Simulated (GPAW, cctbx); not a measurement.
# Spherical atoms fitted to a bonded crystal: BN

BN, hexagonal, space group P6₃mc (No. 186), a = 2.554 Å and c = 4.223 Å. X-ray intensities were simulated from a PBE density from GPAW (a 550 eV cutoff and 8 × 8 × 5 k-points), with known thermal motion and noise (60,000 counts for the strongest reflection, and 0.5 % on top), and then refined in cctbx with spherical atoms, as is usual. The goodness of fit tells how far the misfit exceeds the noise, for three ranges of the data; d is the spacing of the reflecting planes. On the right, in the same colours: how far the refined displacement parameters U lie from the true ones.

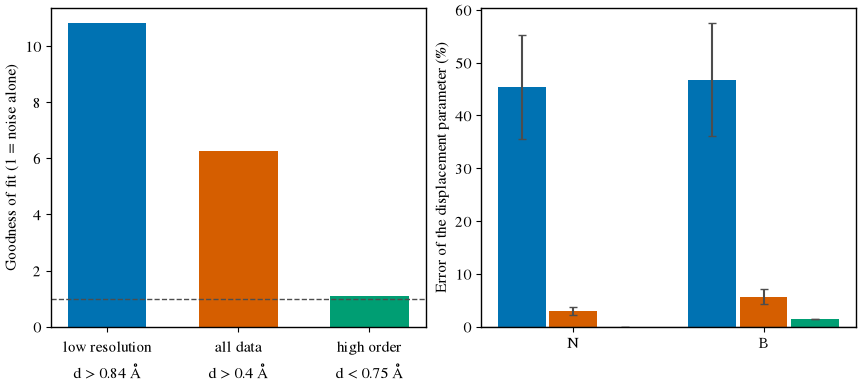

With the low-resolution data alone the goodness of fit is 10.8, with the high-order data 1.1. Electrons moved by bonding scatter mostly to low angles, and spherical atoms can't follow them there. U of B comes out 47 % too large from the low-resolution data (0.0207 instead of 0.0141 Å²) and 1 % too large from the high-order data.

Wall times of the underlying runs (BN), on shared hosts:

| program | run | level | atoms | k-mesh | cutoff | hardware | runs | wall time |
| --- | --- | --- | --- | --- | --- | --- | --- | --- |
| GPAW | SCF and density | PBE | 4 | 8×8×5 | 550 eV | 4 MPI ranks of Arm Neoverse N1 | 1 | 9.6 s |
| cctbx | simulated reflections | – | – | – | – | 1 thread of Arm Neoverse N1 | 1 | 0.43 s |
| cctbx | refinement | – | – | – | – | 1 thread of Arm Neoverse N1 | 3 | 0.6 to 0.66 s each |

Each time is that of one step. Some steps read the files of earlier runs, which need not all be listed here.
